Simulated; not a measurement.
# Run report: Ge, geometry relaxation

The run: geometry relaxation of Ge (2 atoms in the cell). Method and program: DFT, PBE, PAW with the program's default frozen-core files, scalar-relativistic, no spin polarisation.

The structure was built on a prototype by a generator; it need not be a known phase. It belongs to a series of runs on one base structure; here: bulk cell relaxed. Figures and captions count atoms from 1; the log counts them from 0 in places.

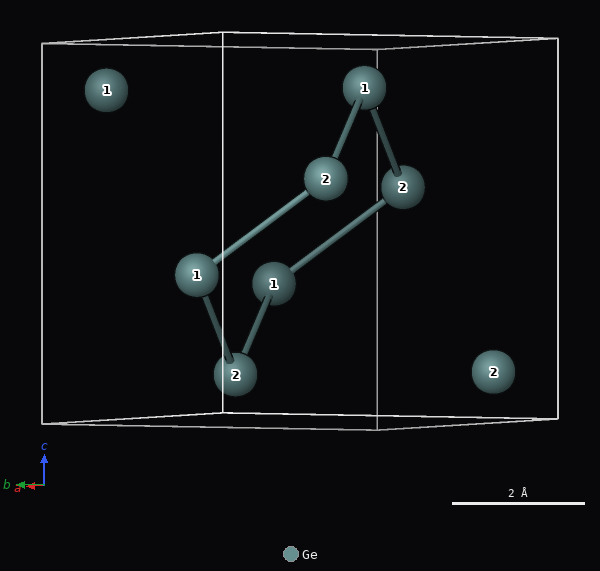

**Figure 1.** The starting structure (ball-and-stick view of the cell 4 times as large as that of the calculation, set on its symmetry axes, seen at an oblique angle; atoms are numbered from 1 in the order of the input). Near neighbours in the crystal (not all of them lie inside the picture): Ge has 4 Ge at 2.50 Å.

## The input
```yaml
crystal:
  lattice:
    - [0.0, 2.8859806916, 2.8859806916]
    - [2.8859806916, 0.0, 2.8859806916]
    - [2.8859806916, 2.8859806916, 0.0]
  atoms:
    - { symbol: Ge, position: [-0.125, -0.125, -0.125] }
    - { symbol: Ge, position: [0.125, 0.125, 0.125] }
kpoints:
  mp_grid: { grid: [10, 10, 10] }
scf:
  occupations: { method: fermi_dirac, width: 0.02 }
hamiltonian:
  xc: pbe
  pseudopotentials: { kind: paw }
output:
  forces: true
  stress: true
  write_density: true
  write_potential: true
  elf: true
  volumetric_format: npy
relax:
  f_tol: 0.005
  max_steps: 40
  cell: {}
```

Machine: 1 thread of Arm Neoverse V2, 24 GiB of memory available, shared host.

Launched with:
```bash
dft run input.yaml --threads 1 --pin off --max-ram 3584MiB --backend cpu --events-out ev --progress --plain --runs-dir out
```

## What the program printed
```
Engine: dft, aarch64-unknown-linux-gnu
Pseudopotentials: kind: paw
Pseudopotential: Ge, paw, valence charge 14, recommended cutoff 420 eV (normal), Ge.paw
Functional definition: PBE
  parameter kappa = 0.804
  parameter beta = 0.06672455060314922
  exchange = pbe_x(kappa = kappa, mu = beta*pi^2/3)
  correlation = pbe_c(beta = beta)
Crystal: 2 atoms, lattice volume = 48.074 Å³
Basis set: ecut = 420 eV, 941 PW (Γ), exchange–correlation on 60×60×60 points (8 copies of the dense FFT grid, shifted against one another)
Bands: 18, of which v1, the nominal top of the filled ones, is band 14 counted from 1 (13 counted from 0)
Symmetry: 48 space group operations
Space group: Fd-3m (ITA 227), of the structure as read, at distance tolerance 3.6e-5 Å
k-points: 47 of 1000
Non-local potential: Ge, projectors of the file, l = 0: 2, l = 1: 2, l = 2: 3, l = 3: 1
PAW form: soft (Blöchl's): semilocal exchange-correlation on the pseudo side does not see the compensation charge
PAW one-centre angular grid: Ge, 590 points (default); XC on 64 Gauss nodes
Initial density: superposition of atomic densities (neutral atoms: chi_scale 0, normalization atom), corrected by the library's trained network
Initial wavefunctions: pseudopotential atomic-orbital guess
Functional: x = pbe(κ = 0.804, μ = 0.2195149727645171), c = pbe(β = 0.06672455060314922)
SCF iter   1: F=—  HF=-8589.964669 eV  |F-HF|=—  |Δ(HF+E_count)|=         —  Δρ=1.65e-3  dr2=1.65e-3  ethr=1.77e-3  ⟨swp⟩=6.0  Hψ=3930  notcnv=0
preconditioner: auto → none  [insulator: Δε(μ)=0.213 eV  Ē_g=23.200 eV  σ=0.020 eV  W_gap=0.68  n_scr=14 (ndim 8)  ℏωp=28.3 eV  f_vac=0.091  D(μ)=0.14/eV (n_scr^D=0)  ε∞_Penn≈2.5]
SCF iter   2: F=—  HF=-8589.964447 eV  |F-HF|=—  |Δ(HF+E_count)|=   2.22e-4  Δρ=8.79e-4  dr2=3.03e-4  ethr=5.89e-6  ⟨swp⟩=2.0  Hψ=2022  notcnv=0
SCF iter   3: F=—  HF=-8589.964511 eV  |F-HF|=—  |Δ(HF+E_count)|=   6.32e-5  Δρ=2.71e-4  dr2=3.13e-5  ethr=1.08e-6  ⟨swp⟩=2.0  Hψ=1548  notcnv=0
SCF iter   4: F=—  HF=-8589.964538 eV  |F-HF|=—  |Δ(HF+E_count)|=   2.78e-5  Δρ=8.65e-5  dr2=3.09e-6  ethr=1.12e-7  ⟨swp⟩=2.0  Hψ=1496  notcnv=0
iter 5 did not close the SCF: its close was put off for the readings that it lacked (scf_convergence_deferred on its scf_iter line)
SCF iter   5: F=-8589.964542 eV  HF=-8589.964542 eV  |F-HF|=8.13e-8  |Δ(HF+E_count)|=   3.86e-6  Δρ=1.47e-5  dr2=5.14e-8  ethr=1.10e-8  ⟨swp⟩=2.0  Hψ=1507  notcnv=0
SCF iter   6: F=-8589.964542 eV  HF=-8589.964542 eV  |F-HF|=2.43e-9  |Δ(HF+E_count)|=   6.62e-9  Δρ=2.54e-6  dr2=1.44e-9  ethr=1.84e-10  ⟨swp⟩=5.0  Hψ=4693  notcnv=0
SCF 1 converged in 6 iterations: F = -8589.964542 eV  dr2 = 1.44e-9
  greatest PAW one-centre occupation: 0.998 electrons in one spin orbital (limit 2), on the Ge atom at site 1 (counted from 0), in its partial waves of l = 2
relax step   1: F+E_penalty+E_count = -8589.96454226 eV  Δ(F+E_penalty+E_count) = +0.000e0 eV  max|allowed force component| = 8.095e-18 eV/Å  Δτ_max = 0.0000 Å  P = -0.332 GPa  Ω = 48.074 Å³  (6 SCF iters, dr2 threshold 1.00e-7 eV, accepted)
Crystal: 2 atoms, lattice volume = 47.845 Å³
Initial density: handed on by an earlier stage of this run
Initial wavefunctions: those handed on with the density
iter 1 solved again at ethr=1.12e-7 eV; its pass at ethr=3.10e-3 eV (dr2=3.13e-5 eV) is discarded
SCF iter   1: F=—  HF=-8589.964850 eV  |F-HF|=—  |Δ(HF+E_count)|=         —  Δρ=2.08e-4  dr2=2.39e-5  ethr=1.12e-7  ⟨swp⟩=2.0  Hψ=4651  notcnv=0
preconditioner: auto → none  [insulator: Δε(μ)=0.213 eV  Ē_g=23.223 eV  σ=0.020 eV  W_gap=0.61  n_scr=14 (ndim 8)  ℏωp=28.4 eV  f_vac=0.083  D(μ)=0.14/eV (n_scr^D=0)  ε∞_Penn≈2.5]
SCF iter   2: F=—  HF=-8589.964855 eV  |F-HF|=—  |Δ(HF+E_count)|=   4.98e-6  Δρ=9.87e-5  dr2=4.77e-6  ethr=8.53e-8  ⟨swp⟩=1.0  Hψ=846  notcnv=0
SCF iter   3: F=-8589.964856 eV  HF=-8589.964856 eV  |F-HF|=3.38e-8  |Δ(HF+E_count)|=   1.26e-6  Δρ=1.71e-5  dr2=4.63e-8  ethr=7.14e-10  ⟨swp⟩=6.0  Hψ=5309  notcnv=0
SCF 2 converged in 3 iterations: F = -8589.964856 eV  dr2 = 4.63e-8
relax step   2: F+E_penalty+E_count = -8589.96485581 eV  Δ(F+E_penalty+E_count) = -3.136e-4 eV  max|allowed force component| = 7.401e-17 eV/Å  Δτ_max = 0.0000 Å  P = -0.055 GPa  Ω = 47.845 Å³  energy of the carried Pulay correction = +3.575e-5 eV  (3 SCF iters, dr2 threshold 2.00e-7 eV, accepted)
Crystal: 2 atoms, lattice volume = 47.799 Å³
iter 1 solved again at ethr=4.24e-9 eV; its pass at ethr=3.10e-3 eV (dr2=1.19e-6 eV) is discarded
SCF iter   1: F=—  HF=-8589.964866 eV  |F-HF|=—  |Δ(HF+E_count)|=         —  Δρ=4.94e-5  dr2=1.07e-6  ethr=4.24e-9  ⟨swp⟩=2.0  Hψ=4656  notcnv=0
preconditioner: auto → none  [insulator: Δε(μ)=0.213 eV  Ē_g=23.227 eV  σ=0.020 eV  W_gap=0.59  n_scr=14 (ndim 8)  ℏωp=28.4 eV  f_vac=0.083  D(μ)=0.14/eV (n_scr^D=0)  ε∞_Penn≈2.5]
SCF iter   2: F=—  HF=-8589.964871 eV  |F-HF|=—  |Δ(HF+E_count)|=   4.62e-6  Δρ=2.29e-5  dr2=2.16e-7  ethr=3.82e-9  ⟨swp⟩=2.4  Hψ=1523  notcnv=0
SCF iter   3: F=—  HF=-8589.964871 eV  |F-HF|=—  |Δ(HF+E_count)|=   1.35e-7  Δρ=7.33e-6  dr2=1.31e-8  ethr=7.72e-10  ⟨swp⟩=2.8  Hψ=1512  notcnv=0
SCF iter   4: F=-8589.964871 eV  HF=-8589.964871 eV  |F-HF|=6.77e-10  |Δ(HF+E_count)|=   3.86e-9  Δρ=1.29e-6  dr2=4.28e-10  ethr=2.71e-11  ⟨swp⟩=6.8  Hψ=4393  notcnv=0
SCF 3 converged in 4 iterations: F = -8589.964871 eV  dr2 = 4.28e-10
relax step   3: F+E_penalty+E_count = -8589.96487086 eV  Δ(F+E_penalty+E_count) = -1.504e-5 eV  max|allowed force component| = 1.850e-17 eV/Å  Δτ_max = 0.0000 Å  P = +0.000 GPa  Ω = 47.799 Å³  energy of the carried Pulay correction = +4.285e-5 eV  (4 SCF iters, dr2 threshold 7.59e-9 eV, accepted)
Initial wavefunctions: pseudopotential atomic-orbital guess (no wavefunctions were taken with the density)
iter 1 solved again at ethr=1.84e-7 eV; its pass at ethr=3.10e-3 eV (dr2=5.14e-5 eV) is discarded
SCF iter   1: F=—  HF=-8589.964821 eV  |F-HF|=—  |Δ(HF+E_count)|=         —  Δρ=4.02e-6  dr2=2.22e-9  ethr=1.84e-7  ⟨swp⟩=3.0  Hψ=5984  notcnv=0
eigensolver tolerance schedule: the retry pair's looser diagonalisation over-reported the residual by 23164.08 of it (diagonalisation noise at an unbounded share of the residual, at the tolerance the schedule requests for it); recorded, not acted on — ethr = c·dr2/N_el stays at c = 1.0e-1
preconditioner: auto → none  [insulator: Δε(μ)=0.213 eV  Ē_g=23.226 eV  σ=0.020 eV  W_gap=0.59  n_scr=14 (ndim 8)  ℏωp=28.4 eV  f_vac=0.083  D(μ)=0.14/eV (n_scr^D=0)  ε∞_Penn≈2.5]
SCF iter   2: F=—  HF=-8589.964826 eV  |F-HF|=—  |Δ(HF+E_count)|=   5.76e-6  Δρ=2.26e-6  dr2=8.04e-10  ethr=7.92e-12  ⟨swp⟩=3.0  Hψ=1982  notcnv=0
SCF iter   3: F=—  HF=-8589.964826 eV  |F-HF|=—  |Δ(HF+E_count)|=   1.85e-9  Δρ=4.76e-7  dr2=4.05e-11  ethr=2.87e-12  ⟨swp⟩=2.0  Hψ=1430  notcnv=0
SCF iter   4: F=-8589.964826 eV  HF=-8589.964826 eV  |F-HF|=0.00e0  |Δ(HF+E_count)|=  8.00e-11  Δρ=4.42e-8  dr2=7.27e-13  ethr=1.00e-12  ⟨swp⟩=5.0  Hψ=3202  notcnv=0
SCF 4 converged in 4 iterations: F = -8589.964826 eV  dr2 = 7.27e-13
relax step   4: F+E_penalty+E_count = -8589.96482638 eV  Δ(F+E_penalty+E_count) = +4.448e-5 eV  max|allowed force component| = 6.014e-17 eV/Å  Δτ_max = 0.0000 Å  P = +0.000 GPa  Ω = 47.799 Å³  stress off target by 2.80e-4 GPa  SCF on the basis re-selected at this cell (its energy is not comparable with the rows above)  (4 SCF iters)
```

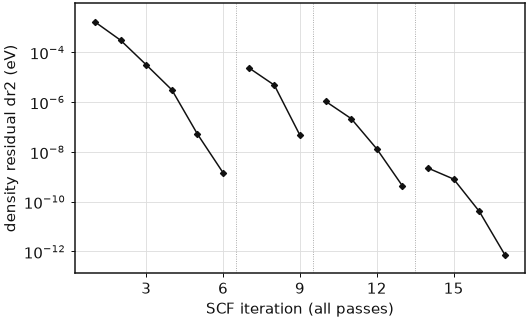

**Figure 2.** Convergence of the self-consistent field: density residual dr2 against the SCF iteration. The dotted lines part the SCF passes of the relaxation: geometry steps, rejected trials and re-solves on a re-selected basis. The passes take 6, 3, 4 and 4 iterations.

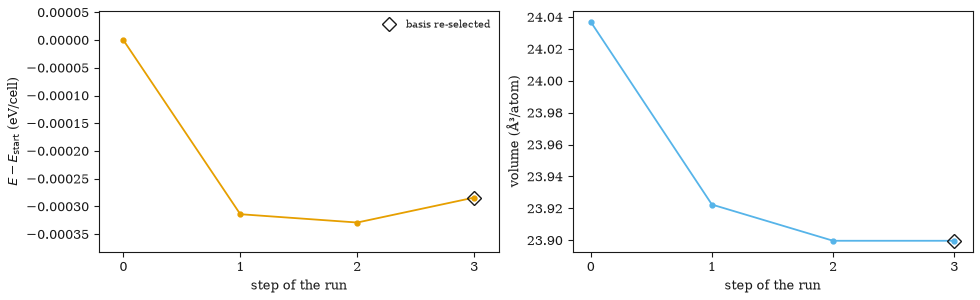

**Figure 3.** Progress of the relaxation, step by step (the first geometry is step 0 here and step 1 in the log). No atom moves by more than 0.005 Å relative to the cell. Cell: a = b = c 5.772 → 5.761 Å (−0.2 %). Volume −0.6 %. Among the contacts that change: Ge1–Ge2 2.499 → 2.495 Å. The space group stays Fd-3m (No. 227). Over 2 geometry steps the energy falls by 0.3 meV per cell of the calculation. All forces vanish by symmetry, so only the cell relaxes. The pressure goes from −0.33 to 0.00 GPa. A last SCF at the same geometry on a re-selected plane-wave basis shifts the energy by +0.0 meV per cell of the calculation. (Atoms are counted from 1 in the order of the input.)

```
basis re-selected at this cell: Δ(F+E_penalty+E_count) = +4.448e-5 eV, ΔP = +0.000 GPa vs the last step (what re-selecting the basis moved, of the pressure what is left beyond the Pulay correction that the steps carried, after the strain that the cell walked since its last selection, with what the two solves' SCF thresholds leave and, on support functions, any second-order correction that the steps lacked; it is no measure of the basis error at this ecutwfc). This SCF's stress stands 2.80e-4 GPa from its target on what of the cell is left free (relax.cell.stress_tol is 5.00e-2 GPa) and its largest allowed force component is 6.01e-17 eV/Å (relax.f_tol is 5.00e-3 eV/Å): within both
SCF converged after 4 iterations
Free energy (F): -8589.964826 eV
Harris-Foulkes:  -8589.964826 eV  (|F-HF|=0.00e0)
Internal energy: -8589.964660 eV  (E = F + TS)
E sigma→0 (E₀):  -8589.964743 eV
Entropy (-TS):   -0.000167 eV (-0.083 meV/atom)
Fermi energy:    7.869206 eV
--- Per-component energies (eV) ---
  E_band       = -315.468384
  E_kinetic    = 221.733001
  E_local      = -5018.272377  (includes V_loc(G=0)·N_el)
  E_nonlocal   = 836.388767
  E_hartree    = 2199.088356
  E_xc         = -150.587268
  E_vxc        = -128.459994  (∫ρ·V_xc dr)
  E_paw        = -4039.285257  (= ΣΔE_a)
  E_vpaw       = -625.035199  (= ΣTr[D̂ρ^β])
  E_aug_tail   = 0.000780  (compensation charges beyond the density's cutoff)
  E_ewald      = -2639.030662
  E_smearing   = -0.000167  (= −TS)
  E_closure    = 0.000000  (closes the sum)
  Σ components = -8589.964826   (vs F -8589.964826, Δ=0.00e0)
--- Forces (eV/Å), atoms counted from 1 ---
  atom   1  Ge     0.00000000    -0.00000000    -0.00000000
  atom   2  Ge    -0.00000000     0.00000000     0.00000000
  max |Σ_I F_I| component: 2.78e-17 eV/Å
--- Stress (GPa, compression-positive) ---
        0.000280      -0.000000      -0.000000
       -0.000000       0.000280      -0.000000
       -0.000000      -0.000000       0.000280
  P = ⅓ Tr σ = 0.0003 GPa (0.003 kbar)
--- Band table (eV; the first three rows and the last of 47) ---
  k-point 0: bands = ["-16.8545", "-16.8545", "-16.8545", "-16.8229", "-16.8229", "-16.6389", "-16.6389", "-16.6389", "-16.6304", "-16.6304", "-4.4953", "7.4221", "7.8766", "7.8766", "7.8766", "10.4014", "10.4014", "10.4014"]
  k-point 1: bands = ["-16.8595", "-16.8595", "-16.8531", "-16.8161", "-16.8161", "-16.6477", "-16.6477", "-16.6405", "-16.6226", "-16.6226", "-4.3794", "5.8891", "7.6631", "7.6631", "8.6455", "10.6895", "10.6895", "10.9004"]
  k-point 2: bands = ["-16.8672", "-16.8672", "-16.8492", "-16.8039", "-16.8039", "-16.6586", "-16.6586", "-16.6449", "-16.6142", "-16.6142", "-4.0388", "4.0771", "7.2487", "7.2487", "8.5337", "11.2272", "11.2272", "12.3506"]
  k-point 46: bands = ["-16.8952", "-16.8952", "-16.7766", "-16.7766", "-16.7290", "-16.7290", "-16.7002", "-16.7002", "-16.5830", "-16.5830", "-0.7385", "-0.7385", "4.2837", "4.2837", "11.1631", "11.1631", "13.4488", "13.4488"]
--- Relaxed structure (3 steps of the walk, 3 accepted, 1 SCFs on fresh bases) ---
  F+E_penalty+E_count = -8589.96482638 eV   max|allowed force component| = 6.014e-17 eV/Å   (the final SCF, on the basis selected at the relaxed cell)
  cell:  # Å, volume = 47.7994 Å³
    - [-1.36619662632013e-33, 2.8804751510964857, 2.8804751510964857]
    - [2.8804751510964857, -1.3247967285528534e-33, 2.8804751510964857]
    - [2.8804751510964857, 2.8804751510964857, -1.4330733842518846e-34]
  atoms:
    - { symbol: Ge, position: [-0.12499999999999999, -0.12499999999999999, -0.12499999999999999] }
    - { symbol: Ge, position: [0.12499999999999999, 0.12499999999999999, 0.12499999999999999] }
```

## File rho_z.tsv
```
# z_ang	rho[e/angstrom^3]
# format = dft-planar-average/11
# lattice	-0.000000000	2.880475151	2.880475151
# lattice	2.880475151	-0.000000000	2.880475151
# lattice	2.880475151	2.880475151	-0.000000000
# sites	2
# site	32	-0.720118788	-0.720118788	-0.720118788
# site	32	0.720118788	0.720118788	0.720118788
0.000000	7.504221e-1
0.135787	8.520651e-1
0.271574	1.107983e0
0.407361	1.358066e0
0.543148	1.398912e0
0.678935	1.169977e0
0.814721	8.143253e-1
0.950508	5.097479e-1
1.086295	3.200879e-1
1.222082	2.188982e-1
1.357869	1.649676e-1
1.493656	1.337431e-1
1.629443	1.149981e-1
1.765230	1.034627e-1
1.901017	9.687635e-2
2.036804	9.480210e-2
2.172590	9.687635e-2
2.308377	1.034627e-1
2.444164	1.149981e-1
2.579951	1.337431e-1
2.715738	1.649676e-1
2.851525	2.188982e-1
2.987312	3.200879e-1
3.123099	5.097479e-1
3.258886	8.143253e-1
3.394673	1.169977e0
3.530459	1.398912e0
3.666246	1.358066e0
3.802033	1.107983e0
3.937820	8.520651e-1
```

## File v_z.tsv
```
# z_ang	v_es[eV]	v_tot[eV]
# format = dft-planar-average/11
# xc	pbe
# density_cutoff_ev	1680
# datasets	Ge=:simpson_from_first_knot:soft
# lattice	-0.000000000	2.880475151	2.880475151
# lattice	2.880475151	-0.000000000	2.880475151
# lattice	2.880475151	2.880475151	-0.000000000
# sites	2
# site	32	-0.720118788	-0.720118788	-0.720118788
# site	32	0.720118788	0.720118788	0.720118788
0.000000	-1.334940e0	-1.289696e1
0.135787	-1.211137e0	-1.271302e1
0.271574	-8.223332e-1	-1.217188e1
0.407361	-1.667591e-1	-1.129683e1
0.543148	6.736972e-1	-1.015680e1
0.678935	1.574641e0	-8.872004e0
0.814721	2.504357e0	-7.484497e0
0.950508	3.507247e0	-5.956174e0
1.086295	4.583947e0	-4.299675e0
1.222082	5.718934e0	-2.583045e0
1.357869	6.888169e0	-9.026932e-1
1.493656	8.005391e0	6.311318e-1
1.629443	8.917595e0	1.869574e0
1.765230	9.519885e0	2.698782e0
1.901017	9.845790e0	3.157917e0
2.036804	9.951973e0	3.310116e0
2.172590	9.845790e0	3.157917e0
2.308377	9.519885e0	2.698782e0
2.444164	8.917595e0	1.869574e0
2.579951	8.005391e0	6.311318e-1
2.715738	6.888169e0	-9.026932e-1
2.851525	5.718934e0	-2.583045e0
2.987312	4.583947e0	-4.299675e0
3.123099	3.507247e0	-5.956174e0
3.258886	2.504357e0	-7.484497e0
3.394673	1.574641e0	-8.872004e0
3.530459	6.736972e-1	-1.015680e1
3.666246	-1.667591e-1	-1.129683e1
3.802033	-8.223332e-1	-1.217188e1
3.937820	-1.211137e0	-1.271302e1
```

## Trajectory as extended XYZ (Å, eV, eV/Å), 4 frames, from step=1 to step=4
```
2
Lattice="0.0000 2.8860 2.8860 2.8860 0.0000 2.8860 2.8860 2.8860 0.0000" Properties=species:S:1:pos:R:3:forces:R:3 step=1 energy=-8589.96454 pressure_GPa=-0.33
Ge   -0.7215   -0.7215   -0.7215    0.0000   0.0000   0.0000
Ge    0.7215    0.7215    0.7215    0.0000   0.0000   0.0000
2
Lattice="0.0000 2.8814 2.8814 2.8814 0.0000 2.8814 2.8814 2.8814 0.0000" Properties=species:S:1:pos:R:3:forces:R:3 step=2 energy=-8589.96486 pressure_GPa=-0.06
Ge   -0.7203   -0.7203   -0.7203    0.0000   0.0000   0.0000
Ge    0.7203    0.7203    0.7203    0.0000   0.0000   0.0000
2
Lattice="0.0000 2.8805 2.8805 2.8805 0.0000 2.8805 2.8805 2.8805 0.0000" Properties=species:S:1:pos:R:3:forces:R:3 step=3 energy=-8589.96487 pressure_GPa=0.00
Ge   -0.7201   -0.7201   -0.7201    0.0000   0.0000   0.0000
Ge    0.7201    0.7201    0.7201    0.0000   0.0000   0.0000
2
Lattice="0.0000 2.8805 2.8805 2.8805 0.0000 2.8805 2.8805 2.8805 0.0000" Properties=species:S:1:pos:R:3:forces:R:3 step=4 energy=-8589.96483 pressure_GPa=0.00
Ge   -0.7201   -0.7201   -0.7201    0.0000   0.0000   0.0000
Ge    0.7201    0.7201    0.7201    0.0000   0.0000   0.0000
```

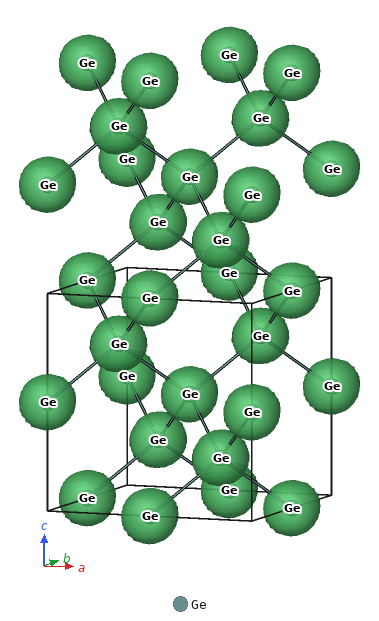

**Figure 4.** Isosurface of the valence charge density (pseudo) at 1 e/Å³ (green), seen slightly off an axis. Sticks mark near contacts. The outline is the cell set on symmetry axes. At this value the density breaks into separate islands; it holds about 70 % of the electrons treated as valence (semicore included). It is pinched off along the Ge–Ge (2.49 Å) contacts. On the grid the lowest density along these lines, outside the cores, is 0.47 e/Å³ (Ge–Ge, 2.49 Å). In a PAW calculation such maps are meaningful between the atoms, not at the nuclei.

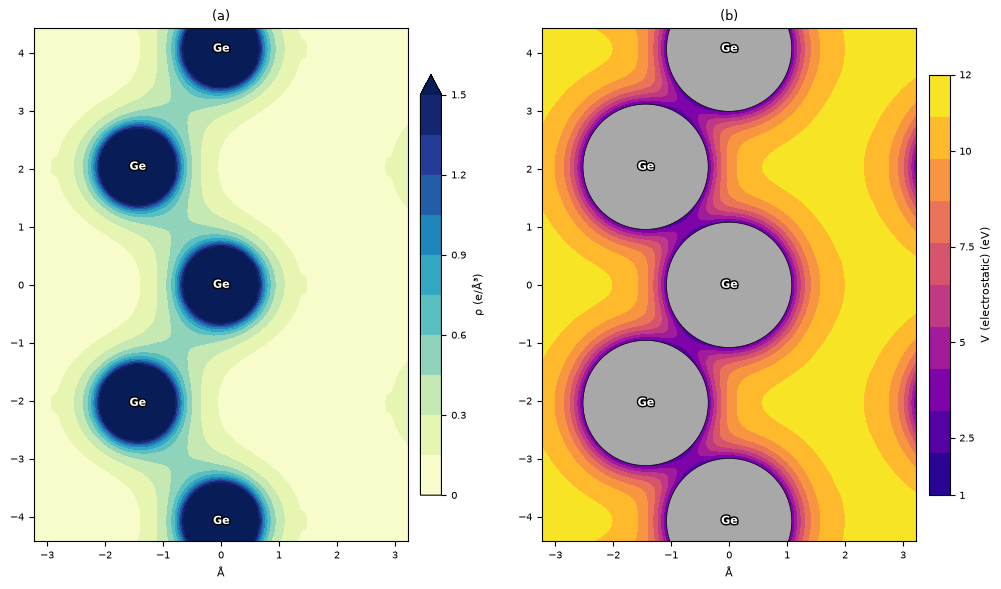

**Figure 5.** (a) valence pseudo-density; (b) electrostatic potential energy of an electron on the (110) plane of the conventional cell. Grey discs, where drawn, cover atomic cores. Ge–Ge (2.49 Å): the density is about 0.47 e/Å³ at the midpoint. Away from the nuclei the density in this plane falls to 0.02 e/Å³ at its lowest. Outside the cores the potential energy rises away from the atoms and is highest about 2.5 Å from the nearest atoms; outside the discs it spans about 9 eV, and its zero is arbitrary.

## Key numbers

- outcome: converged
- space group (tolerance 0.01 Å): Fd-3m (227)
- electrons treated: 28
- free energy: −8589.9648 eV
- Fermi energy: 7.869 eV
- pressure: 0.00 GPa
- final volume: 47.80 Å³
- largest force (length of the vector) at the end: under 0.001 eV/Å
- final cell: a = 4.074 Å, b = 4.074 Å, c = 4.074 Å, α = 60.00°, β = 60.00°, γ = 60.00°
- wall time: 6 s
- peak memory: 0.34 GiB
